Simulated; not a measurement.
# Single-point calculation of GdRh

The run: single-point calculation of GdRh (Pm-3m, 2 atoms in the cell). Method and program: DFT PBEsol, scalar-relativistic, plane waves, PAW, spin-polarised.

The structure was built on a prototype by a generator; it need not be a known phase. Figures and captions count atoms from 1; the log counts them from 0 in places.

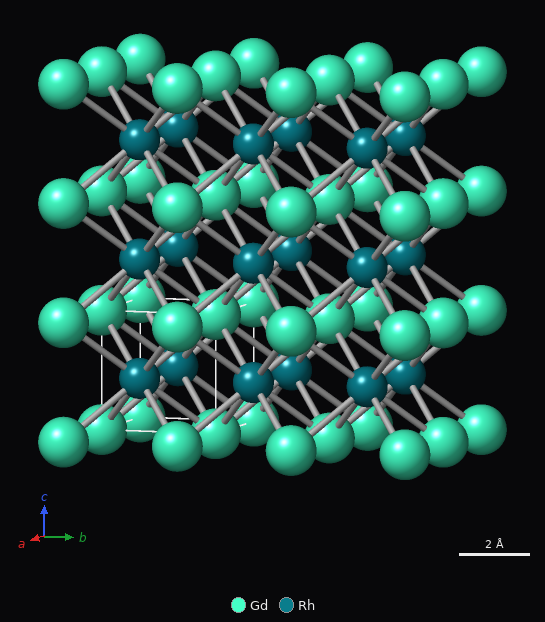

**Figure 1.** The structure (ball-and-stick view of the cell of the calculation, repeated 2 × 3 × 3, seen slightly off an axis). An atom can appear more than once, as a periodic image. Near neighbours in the periodic cell (some may lie outside the picture): Gd has 8 Rh at 2.98 Å; Rh has 8 Gd at 2.98 Å.

Results in brief:

- outcome: converged
- space group (tolerance 0.01 Å): Pm-3m (221)
- electrons treated: 35
- free energy: −15568.1359 eV
- Fermi energy: 17.186 eV
- gap on the k-point mesh: none (metallic)
- net moment of the cell: 6.88 μB
- integrated absolute moment: 7.21 μB
- pressure: −4.08 GPa
- largest force (length of the vector): under 0.001 eV/Å
- hardware: 8 threads of Intel Xeon (Granite Rapids), 32 GiB of memory available, shared host
- wall time: 0.68 s (CPU time 2.7 s)
- peak memory: 0.43 GiB

Remarks:

The electronic state found may not be the lowest one.

Input file:
```yaml
crystal:
  lattice:
    - [3.4464138, 0.0, 0.0]
    - [0.0, 3.4464138, 0.0]
    - [0.0, 0.0, 3.4464138]
  atoms:
    - { symbol: Gd, position: [0.0, 0.0, 0.0], spin: 7.0 }
    - { symbol: Rh, position: [0.5, 0.5, 0.5] }
basis:
  ecutwfc: 420
kpoints:
  mp_grid: { grid: [6, 6, 6] }
hamiltonian:
  xc: pbesol
scf:
  occupations: { method: gaussian, width: 0.1 }
  lower_state_search: "off"
output:
  forces: true
  stress: true
  eigenvalues: true
  populations: true
  hubbard: { sites: [{ species: Gd, l: f }] }
magnetization:
  spin_polarized: true
```

Run as:
```bash
dft run input.yaml --threads 8 --pin off --max-ram 14336MiB --backend cpu --events-out ev --progress --plain --runs-dir out
```

What the program printed:
```
Gd: projections on atomic orbitals take those of the free atom [Kr 4d10] 4f7 5s2 5p6 5d1 6s2, of charge +0.00 (hamiltonian.pseudopotentials.projection_atoms); the dataset's partial waves leave at most 2.5e-4 of an orbital's norm unspanned inside its sphere
Engine: dft, x86_64-unknown-linux-gnu
Pseudopotentials: kind: paw
Pseudopotential: Gd, paw, valence charge 18, recommended cutoff 420 eV (normal), Gd.paw
Pseudopotential: Rh, paw, valence charge 17, recommended cutoff 420 eV (normal), Rh.paw
Functional definition: PBEsol
  exchange = pbesol_x
  correlation = pbesol_c
Crystal: 2 atoms, lattice volume = 40.936 Å³
Basis set: ecut = 420 eV, 799 PW (Γ), exchange–correlation on 48×48×48 points (8 copies of the dense FFT grid, shifted against one another)
Bands: 26, of which v1, the nominal top of the filled ones, is band 18 counted from 1 (17 counted from 0)
Symmetry: 48 space group operations
Space group: Pm-3m (ITA 221), of the structure as read, at distance tolerance 3.4e-5 Å
Magnetic group: BNS 221.92 (UNI 1594), of the structure as read, at distance tolerance 3.4e-5 Å
k-points: 20 of 216
Non-local potential: Gd, projectors of the file, l = 0: 3, l = 1: 2, l = 2: 2, l = 3: 3
Non-local potential: Rh, projectors of the file, l = 0: 3, l = 1: 2, l = 2: 2, l = 3: 1
PAW form: soft (Blöchl's): semilocal exchange-correlation on the pseudo side does not see the compensation charge
PAW frozen core: Gd, regenerated for the run's functional, and the local potential with it (the file was generated under x = pbe(κ = 0.804, μ = 0.2195149727645171), c = pbe(β = 0.06672455060314922))
PAW frozen core: Rh, regenerated for the run's functional, and the local potential with it (the file was generated under x = pbe(κ = 0.804, μ = 0.2195149727645171), c = pbe(β = 0.06672455060314922))
PAW one-centre angular grid: Gd, 590 points (default); XC on 64 Gauss nodes
PAW one-centre angular grid: Rh, 590 points (default); XC on 64 Gauss nodes
Initial density: superposition of atomic densities (chi_scale 0.1, normalization cell, long waves kept (reshape's long-wave potential 0.00 eV rms))
Starting moments: Σ|m| = 7 μB on 1 of 2 sites
Initial wavefunctions: pseudopotential atomic-orbital guess
Functional: x = pbesol(κ = 0.804, μ = 0.12345679012345678), c = pbesol(β = 0.046)
SCF iter   1: F=—  HF=-15582.476381 eV  |F-HF|=—  |Δ(HF+E_count)|=         —  Δρ=7.18e-1 (↑3.33e-1 ↓7.18e-1)  dr2=5.80e2  dr2_m=2.17e1  M=1.502 μB ∫|m|=1.502 μB  β_m=0.03  ethr=3.10e-3  ⟨swp⟩=5.3  Hψ=3840  notcnv=0
Mixer restart at iter 1: flushing history
preconditioner: auto → Kerker (q_TF=auto, 2.658 Å⁻¹)  [metal: Δε(μ)=0.027 eV  Ē_g=9.885 eV  σ=0.100 eV  W_gap=0.15  n_scr=18 (ndim 8)  ℏωp=29.0 eV  f_vac=0.000  D(μ)=3.84/eV (n_scr^D=56)]
spin=Collinear: Kerker preconditioning applied to the charge; magnetization (m = ρ↑ − ρ↓) channel mixes plain (no charge-response kernel on spin).
SCF iter   2: F=—  HF=-15571.772364 eV  |F-HF|=—  |Δ(HF+E_count)|=    1.07e1  Δρ=2.69e-1 (↑2.69e-1 ↓2.02e-1)  dr2=1.29e2  dr2_m=4.02e0  M=5.507 μB ∫|m|=5.580 μB  β_m=0.09  ethr=3.10e-3  ⟨swp⟩=2.9  Hψ=2089  notcnv=0  defer=76
Mixer restart at iter 2: flushing history
SCF iter   3: F=—  HF=-15568.188161 eV  |F-HF|=—  |Δ(HF+E_count)|=    3.58e0  Δρ=2.67e-1 (↑2.01e-1 ↓2.67e-1)  dr2=1.57e1  dr2_m=1.81e1  M=7.223 μB ∫|m|=7.675 μB  β_m=0.22  ethr=3.10e-3  ⟨swp⟩=3.5  Hψ=2276  notcnv=0  defer=61
Mixer restart at iter 3: flushing history
SCF iter   4: F=—  HF=-15567.038345 eV  |F-HF|=—  |Δ(HF+E_count)|=    1.15e0  Δρ=2.16e-1 (↑1.59e-1 ↓2.16e-1)  dr2=1.01e1  dr2_m=1.16e1  M=7.137 μB ∫|m|=7.591 μB  β_m=0.37  ethr=3.10e-3  ⟨swp⟩=2.6  Hψ=1927  notcnv=0  defer=47
Mixer restart at iter 4: flushing history
SCF iter   5: F=—  HF=-15565.616972 eV  |F-HF|=—  |Δ(HF+E_count)|=    1.42e0  Δρ=1.45e-1 (↑1.03e-1 ↓1.45e-1)  dr2=4.68e0  dr2_m=5.04e0  M=7.029 μB ∫|m|=7.484 μB  β_m=0.69  ethr=3.10e-3  ⟨swp⟩=2.2  Hψ=1946  notcnv=0  defer=50
Mixer restart at iter 5: flushing history
SCF iter   6: F=—  HF=-15564.461491 eV  |F-HF|=—  |Δ(HF+E_count)|=    1.16e0  Δρ=5.97e-2 (↑3.54e-2 ↓5.97e-2)  dr2=9.20e-1  dr2_m=6.93e-1  M=6.864 μB ∫|m|=7.319 μB  β_m=0.30  ethr=3.10e-3  ⟨swp⟩=2.3  Hψ=2133  notcnv=0  defer=53
Mixer restart at iter 6: flushing history
spin-set hold released at iteration 6 (site moments contracting): the magnetisation degrees of freedom join the quasi-Newton model from the next iteration; the mixer history was flushed
SCF iter   7: F=—  HF=-15566.238660 eV  |F-HF|=—  |Δ(HF+E_count)|=    1.78e0  Δρ=4.34e-2 (↑2.57e-2 ↓4.34e-2)  dr2=9.64e-2  dr2_m=4.27e-1  M=6.906 μB ∫|m|=7.284 μB  β_m=0.65  ethr=2.63e-3  ⟨swp⟩=2.1  Hψ=1880  notcnv=0  defer=53
SCF iter   8: F=—  HF=-15568.414416 eV  |F-HF|=—  |Δ(HF+E_count)|=    2.18e0  Δρ=3.47e-2 (↑3.47e-2 ↓3.04e-2)  dr2=2.33e0  dr2_m=3.13e-3  M=6.939 μB ∫|m|=7.333 μB  β_m=0.54  ethr=2.75e-4  ⟨swp⟩=2.6  Hψ=2356  notcnv=0  defer=55
SCF iter   9: F=—  HF=-15568.147152 eV  |F-HF|=—  |Δ(HF+E_count)|=   2.67e-1  Δρ=5.58e-3 (↑5.43e-3 ↓5.58e-3)  dr2=5.61e-2  dr2_m=3.73e-4  M=6.940 μB ∫|m|=7.252 μB  β_m=0.53  ethr=2.75e-4  ⟨swp⟩=2.3  Hψ=2189  notcnv=0  defer=51
SCF iter  10: F=—  HF=-15568.138463 eV  |F-HF|=—  |Δ(HF+E_count)|=   8.69e-3  Δρ=2.04e-3 (↑1.58e-3 ↓2.04e-3)  dr2=4.76e-3  dr2_m=1.43e-4  M=6.904 μB ∫|m|=7.234 μB  β_m=0.68  ethr=1.60e-4  ⟨swp⟩=2.1  Hψ=1512  notcnv=0  defer=51
SCF iter  11: F=—  HF=-15568.135695 eV  |F-HF|=—  |Δ(HF+E_count)|=   2.77e-3  Δρ=5.54e-4 (↑4.95e-4 ↓5.54e-4)  dr2=4.97e-4  dr2_m=2.16e-5  M=6.891 μB ∫|m|=7.220 μB  β_m=0.82  ethr=1.36e-5  ⟨swp⟩=2.5  Hψ=1781  notcnv=0  defer=51
SCF iter  12: F=—  HF=-15568.135804 eV  |F-HF|=—  |Δ(HF+E_count)|=   1.09e-4  Δρ=4.05e-4 (↑2.31e-4 ↓4.05e-4)  dr2=7.22e-5  dr2_m=1.38e-5  M=6.884 μB ∫|m|=7.214 μB  β_m=0.91  ethr=1.42e-6  ⟨swp⟩=2.1  Hψ=1463  notcnv=0  defer=51
SCF iter  13: F=—  HF=-15568.135852 eV  |F-HF|=—  |Δ(HF+E_count)|=   4.77e-5  Δρ=7.95e-5 (↑5.55e-5 ↓7.95e-5)  dr2=6.33e-6  dr2_m=7.30e-7  M=6.882 μB ∫|m|=7.213 μB  β_m=0.95  ethr=2.06e-7  ⟨swp⟩=2.1  Hψ=1387  notcnv=0  defer=51
SCF iter  14: F=—  HF=-15568.135851 eV  |F-HF|=—  |Δ(HF+E_count)|=   5.03e-7  Δρ=2.28e-5 (↑2.28e-5 ↓2.01e-5)  dr2=3.08e-7  dr2_m=1.01e-7  M=6.881 μB ∫|m|=7.213 μB  β_m=0.98  ethr=1.81e-8  ⟨swp⟩=2.4  Hψ=1473  notcnv=0  defer=51
SCF iter  15: F=-15568.135852 eV  HF=-15568.135852 eV  |F-HF|=1.32e-8  |Δ(HF+E_count)|=   8.32e-8  Δρ=1.20e-5 (↑9.79e-6 ↓1.20e-5)  dr2=7.82e-9  dr2_m=4.27e-8  M=6.880 μB ∫|m|=7.213 μB  ethr=2.86e-10  ⟨swp⟩=9.9  Hψ=4918  notcnv=0
SCF 1 converged in 15 iterations: F = -15568.135852 eV  dr2 = 7.82e-9
  greatest PAW one-centre occupation: 1.000 electrons in one spin orbital (limit 2), on the Rh atom at site 1 (counted from 0), in its partial waves of l = 0
```

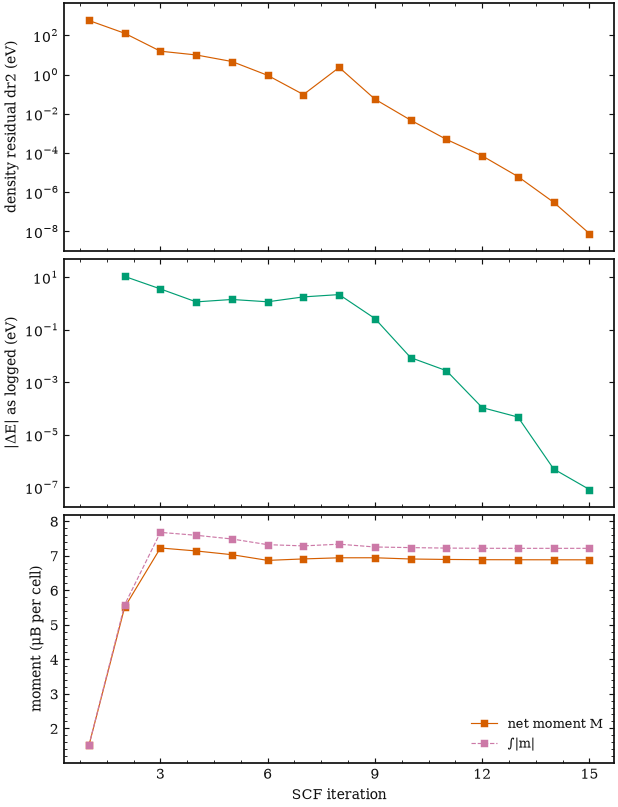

**Figure 2.** Convergence of the self-consistent field: density residual dr2, size of the energy change and magnetic moment against the SCF iteration. The residual comes down, with one marked jump up, by a factor of about 25, at step 8. The net moment goes from 1.5 to 6.9 μB per cell.

```
SCF converged after 15 iterations
Magnetization: 6.8803 μB (20.9401 up, 14.0599 down)
Absolute magnetization: 7.2131 μB (∫|ρ↑−ρ↓|, with the PAW one-centre terms)
Spin contamination: 0.1475 ħ² per cell (⟨S²⟩ above its minimum at these occupations)
Per-site moments (μB) at R_I (Å): [(6.9408712823437355, 1.2311812848857204), (-0.16374734697790114, 1.2311812848857204)]
Free energy (F): -15568.135852 eV
Harris-Foulkes:  -15568.135852 eV  (|F-HF|=1.32e-8)
Internal energy: -15568.121883 eV  (E = F + TS)
E sigma→0 (E₀):  -15568.128867 eV
Entropy (-TS):   -0.013969 eV (-6.985 meV/atom)
Fermi energy:    17.185703 eV
--- Per-component energies (eV) ---
  E_band       = -95.571540
  E_kinetic    = 979.345670
  E_local      = -3618.031644  (includes V_loc(G=0)·N_el)
  E_nonlocal   = 652.681980
  E_hartree    = 1401.181952
  E_xc         = -452.479334
  E_vxc        = -530.669277  (∫ρ·V_xc dr)
  E_paw        = -9873.017079  (= ΣΔE_a)
  E_vpaw       = -381.257911  (= ΣTr[D̂ρ^β])
  E_aug_tail   = 0.000852  (compensation charges beyond the density's cutoff)
  E_ewald      = -4658.741650
  E_core_change = 0.937371  (= ΣΔE_core)
  E_smearing   = -0.013969  (= −TS)
  E_closure    = -0.000000  (closes the sum)
  Σ components = -15568.135852   (vs F -15568.135852, Δ=0.00e0)
--- Forces (eV/Å), atoms counted from 1 ---
  atom   1  Gd    -0.00000000    -0.00000000     0.00000000
  atom   2  Rh     0.00000000    -0.00000000     0.00000000
  max |Σ_I F_I| component: 1.14e-28 eV/Å
--- Stress (GPa, compression-positive) ---
       -4.079579       0.000000       0.000000
        0.000000      -4.079579       0.000000
        0.000000       0.000000      -4.079579
  P = ⅓ Tr σ = -4.0796 GPa (-40.796 kbar)
--- Band table (eV; the first three rows and the last of 40) ---
  k-point 0 ↑: bands = ["-60.6057", "-28.5380", "-28.5380", "-28.5380", "-27.3567", "-4.5575", "-4.5575", "-4.5575", "11.3038", "13.1579", "13.1579", "13.1579", "13.1930", "13.1930", "13.1930", "13.2369", "13.3364", "13.3364", "15.5792", "15.5792", "15.5792", "19.2185", "19.2185", "23.2429", "23.2429", "23.2429"]
  k-point 1 ↑: bands = ["-60.6054", "-28.5508", "-28.5373", "-28.5373", "-27.3397", "-4.7255", "-4.5483", "-4.5483", "11.8465", "13.0038", "13.1446", "13.1523", "13.1523", "13.1977", "13.1977", "13.2037", "13.7042", "13.7191", "15.5833", "15.5833", "15.7057", "18.8009", "19.3592", "21.6250", "21.6250", "23.0151"]
  k-point 2 ↑: bands = ["-60.6048", "-28.5758", "-28.5360", "-28.5360", "-27.3065", "-5.0445", "-4.5300", "-4.5300", "12.9090", "13.0538", "13.1196", "13.1196", "13.1439", "13.2320", "13.2320", "13.2581", "14.3537", "14.4297", "15.6227", "15.6227", "15.9676", "17.8574", "18.8068", "19.9692", "19.9692", "22.5559"]
  k-point 19 ↓: bands = ["-60.7166", "-28.6783", "-28.6783", "-28.6783", "-24.1892", "-2.8988", "-2.8988", "-2.8988", "15.1078", "15.1078", "15.1078", "16.3569", "16.3569", "16.3569", "16.4897", "16.4897", "17.8983", "18.2675", "18.2675", "18.2675", "18.4280", "18.4280", "18.4280", "22.6808", "25.6790", "25.6790"]
--- Löwdin populations: 2 sites ---
  site symbol       q [e]    m [muB]
     0     Gd     17.8879     7.0520
     1     Rh     17.0303    -0.1700
  spilling = 0.002338 (of n_electrons = 35.000000)
--- Occupation matrices: 1 shell (Löwdin-built; ε = 2.00e-2, provisional) ---
  Gd0 f_4F: site group Oh (m-3m)
  Gd0 f_4F up     Tr n = 6.9919  λ = 0.998 0.998 0.998 0.999 0.999 0.999 0.999  [7× z3 0.14 (T1u 0.43) T1u(0.43)]
  Gd0 f_4F dn     Tr n = 0.1400  λ = 0.016 0.016 0.016 0.020 0.020 0.020 0.033  [7× z3 0.14 (T1u 0.43) T1u(0.43)]
  Tr n, λ and their labels are of the run-group-symmetrised matrices; stabiliser: 48 of 96 elements of G0×{1,Θ} (closed), max defect 4.1e-15 at τ = 4.2e-3
```

File populations.tsv:
```
# site	symbol	l	j	q_up	q_dn
# orbitals = lowdin
# n_electrons = 35.000000
# spilling = 0.002338
# projection_atom_Gd: [Kr 4d10] 4f7 5s2 5p6 5d1 6s2
0	Gd	0_5S	-	0.975682	0.978598
0	Gd	0_6S	-	0.333690	0.310967
0	Gd	1_5P	-	2.981910	2.970264
0	Gd	2_5D	-	1.186730	1.018126
0	Gd	3_4F	-	6.991935	0.139996
1	Rh	0_4S	-	0.990023	0.989743
1	Rh	0_5S	-	0.335434	0.362704
1	Rh	1_4P	-	2.987321	2.985700
1	Rh	2_4D	-	4.117362	4.261988
```

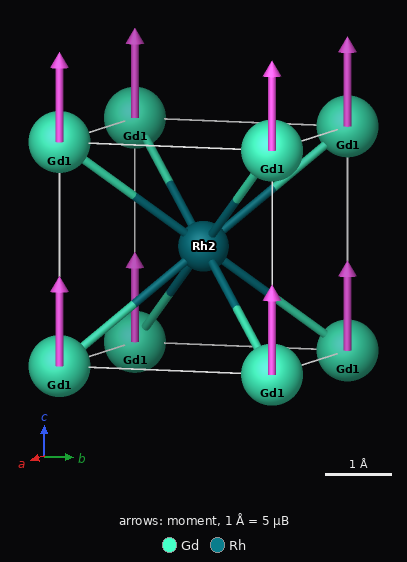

**Figure 3.** Magnetic moments of the sites as pink arrows (ball-and-stick view of the cell of the calculation, seen slightly off an axis; atoms are numbered from 1 in the order of the input); small moments hardly show. The run is collinear, so the axis drawn is arbitrary. Site moments: Gd1 (6.94 μB); Rh2 (−0.16 μB). They are counted near the atoms and needn't add up to the moment of the cell.

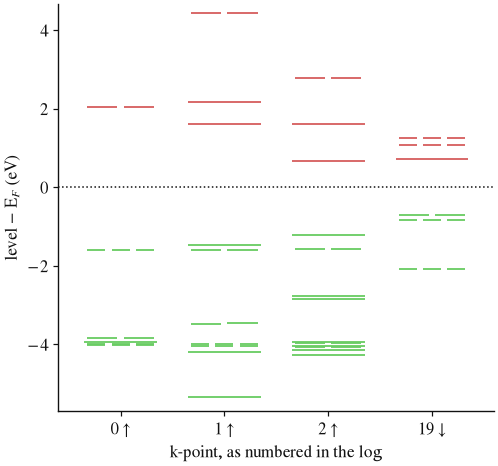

**Figure 4.** Kohn–Sham levels near the Fermi level (dotted) at the few k-points that the log prints; levels within 0.02 eV of each other stand side by side. The system is metallic on the full mesh.
